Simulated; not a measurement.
# States of B on Nb(110)

B on a (110) slab of Nb, 4 metal layers, one B atom per 2 × 2 cell. Computed with PBE (a plane-wave cutoff of 420 eV and 8 × 8 × 1 k-points). Curves are smoothed (Gaussian, σ = 0.15 eV).

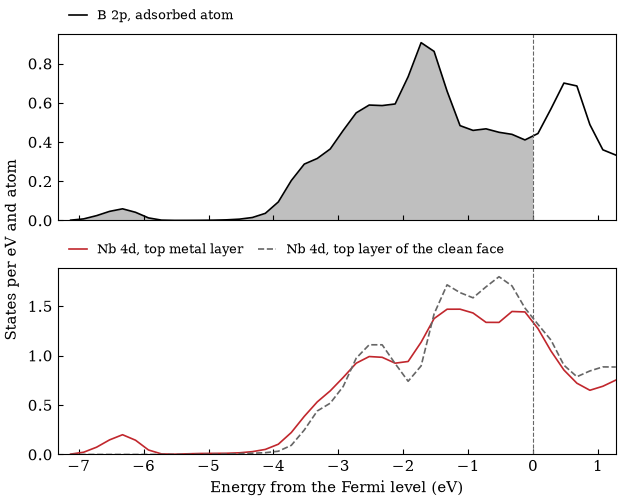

The filled B 2p states hold 2.0 electrons and peak at −1.7 eV. Counted from −5.5 eV up, the filled Nb 4d states of the top metal layer are centred at −1.6 eV, much as without B. The work function is 4.95 eV, against 4.48 eV for the clean face.

Wall times of the underlying runs (PBE, cutoff 420 eV), all on 4 threads of Arm Neoverse V2, shared host:

| run | formula | atoms | k-mesh | wall time |
| --- | --- | --- | --- | --- |
| relaxation of atoms and DOS | Nb | 4 | 16×16×1 | 26 s |
| SCF, states at listed k-points, fields at the nuclei and DOS | Nb16B | 17 | 8×8×1 | 4 min |
